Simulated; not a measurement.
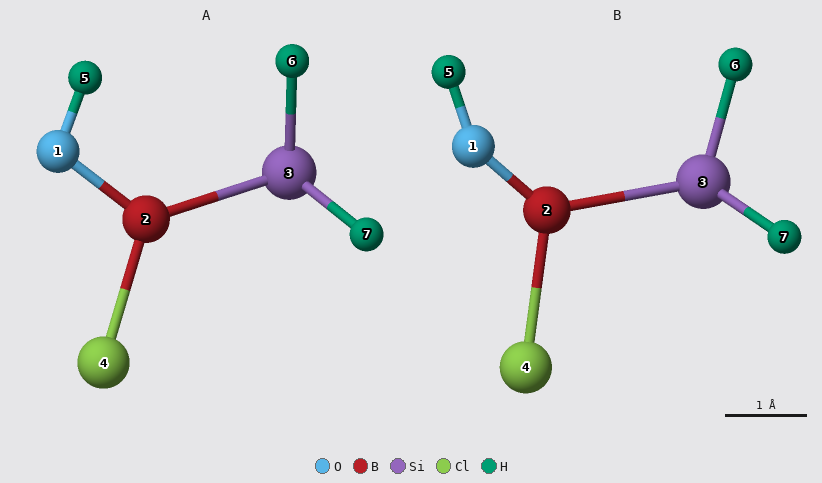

Two geometries of BSiH3OCl (charge −1), drawn at one scale. One is the start of a relaxation, the other its converged end. A ball-and-stick model, seen face on.

Level of theory: RKS PBE-D4/def2-SVPD. Settings: force threshold 0.03 eV/Å; at most 250 steps.

Q: Which of the two is the end point?

A: Structure A is the relaxed one. The energy falls by 127.2 kJ/mol in 9 geometry steps. Largest force component: 5.2 eV/Å at the start, 0.027 eV/Å at the end. The atom that moves furthest after the best rigid fit is H5 (0.62 Å). Largest moves by element: H 0.62 Å, Cl 0.31 Å, Si 0.26 Å, B 0.17 Å, O 0.15 Å. Near-neighbour distances that change, for instance: O1–B2 1.252 → 1.393 Å, B2–Cl4 1.966 → 1.859 Å, Si3–H6 1.503 → 1.557 Å, Si3–H7 1.502 → 1.539 Å. Bond angles that change, for instance: B2–O1–H5 146.3° → 106.6°, B2–Si3–H6 114.5° → 96.1°, Si3–B2–Cl4 106.4° → 123.9°. Among other motions, groups turn about O1–B2 by about 25°.

Time and hardware: the run behind this (7 atoms in its input) took 22 s of wall time on 2 threads of Intel Xeon Platinum 8259CL. Command: `dft run in.yaml --threads 2 --pin off --events-out ev --progress --plain --max-ram 4352MiB`. The host was shared, so the time is rough. The program was a development build.
